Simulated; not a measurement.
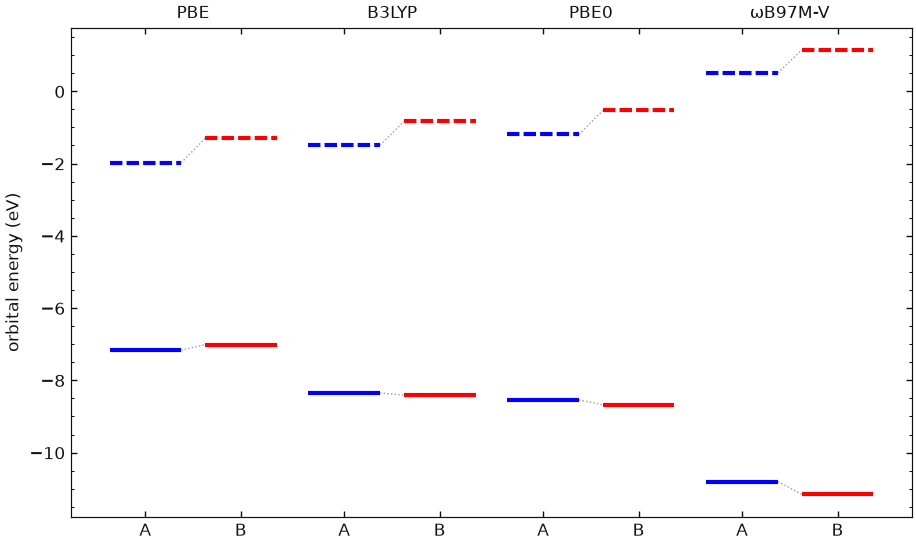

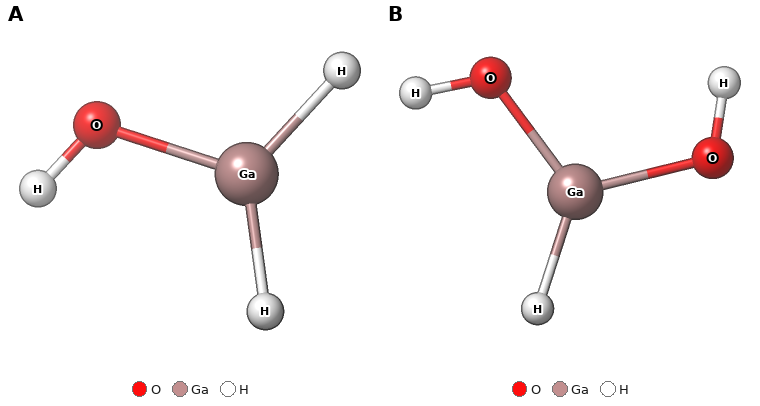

One change: A, GaH₃O (SMILES [OH][GaH2]), becomes B, GaH₃O₂ (SMILES [OH][GaH][OH]). H on Ga is replaced by OH. HOMO (solid) and LUMO (dashed) computed in def2-TZVPP at PBE0-D4/def2-TZVP geometries, both minima by their frequencies, gas phase. Empty levels above zero depend strongly on the basis.

### What does the change do to HOMO and LUMO?

PBE: the HOMO rises by 0.16 eV, the LUMO rises by 0.68 eV, and the separation goes from 5.19 to 5.71 eV. B3LYP: the HOMO falls by 0.06 eV, the LUMO rises by 0.65 eV, and the separation goes from 6.86 to 7.58 eV. PBE0: the HOMO falls by 0.14 eV, the LUMO rises by 0.66 eV, and the separation goes from 7.35 to 8.15 eV. ωB97M-V: the HOMO falls by 0.35 eV, the LUMO rises by 0.64 eV, and the separation goes from 11.31 to 12.30 eV.

### Do the functionals agree on the effect?

Not on every direction; the HOMO shift lies between −0.35 and 0.16 eV and the LUMO shift between 0.64 and 0.68 eV, while the separations themselves differ by up to 6.6 eV between functionals.
